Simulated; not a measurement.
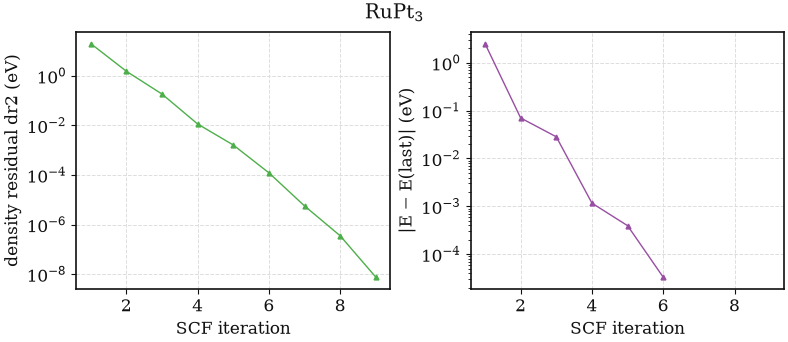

The plot shows the SCF iterations of a calculation: density residual dr2, distance of the Harris–Foulkes energy from its last value. Energy differences below 3 × 10⁻⁶ eV aren't drawn.

RuPt3 (4 atoms in the cell), run with an electronic-structure code.

```
crystal:
  lattice:
    - [3.8483222319, 0.0, 0.0]
    - [0.0, 3.8483222319, 0.0]
    - [0.0, 0.0, 3.8483222319]
  atoms:
    - { symbol: Ru, position: [0.5, 0.5, 0.5] }
    - { symbol: Pt, position: [0.0, 0.0, 0.5] }
    - { symbol: Pt, position: [0.0, 0.5, 0.0] }
    - { symbol: Pt, position: [0.5, 0.0, 0.0] }
basis:
  ecutwfc: 420
kpoints:
  mp_grid: { grid: [12, 12, 12] }
hamiltonian:
  xc: pbe
  hubbard: { sites: [{ species: Pt, l: d, u_eff: 20.0 }] }
scf:
  occupations: { method: gaussian, width: 0.1 }
  max_iter: 60
output:
  forces: true
  eigenvalues: true
  stress: true
```

Launched with:
```bash
dft run input.yaml --threads 1 --pin off --max-ram 2560MiB --backend cpu --events-out ev --progress --plain --runs-dir out
```

**Was self-consistency reached?**

It converged, after 9 iterations. The residual falls at every step.

**What is the residual at the start and at the end?**

It starts near 20 and ends near 8 × 10⁻⁹ eV.

**Is anything amiss with this input?**

The input holds a fault (an enormous or negative U). The SCF closed all the same, which doesn't make the results meaningful for the real system.

Run time: the run behind this (4 atoms in its input) took 8.7 s of wall time on one thread of Intel Xeon 6975P-C (Granite Rapids), with a peak memory of 0.59 GiB. The host was shared, so the time is rough. The program was a development build.
